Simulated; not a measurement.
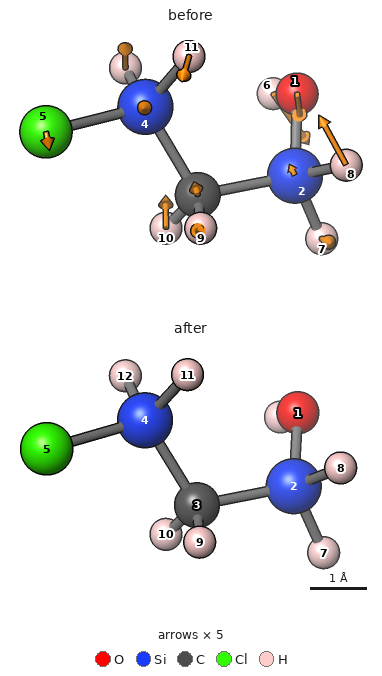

The structure of CH$_{7}$ClOSi$_{2}$ before (top) and after (bottom) a relaxation, at one scale. The orange arrows give the displacements, magnified 5 times.

The picture is a ball-and-stick view, seen at a tilt.

The start comes from PBE-D4/def2-SVP.

Theory: RKS PBE0-D4/def2-TZVP. Set-up: force threshold 0.005 eV/Å; at most 150 steps.

Summarise the run.

The atom that moves furthest after the best rigid fit is H6 (0.29 Å). By element the largest moves are H 0.29 Å, O 0.18 Å, Si 0.08 Å, Cl 0.08 Å, C 0.07 Å. Among the contacts that change: O1–Si2 1.691 → 1.650 Å, Si4–Cl5 2.093 → 2.065 Å, C3–Si4 1.883 → 1.858 Å, Si2–C3 1.892 → 1.869 Å. Among the angles between lasting bonds that change: Si2–O1–H6 115.7° → 118.5°. The energy falls by 6.92 kJ/mol in 14 geometry steps. Largest force component: 0.71 eV/Å at the start, 0.0025 eV/Å at the end. Cost: 67 s on 4 threads of Arm Neoverse V2 (shared host).
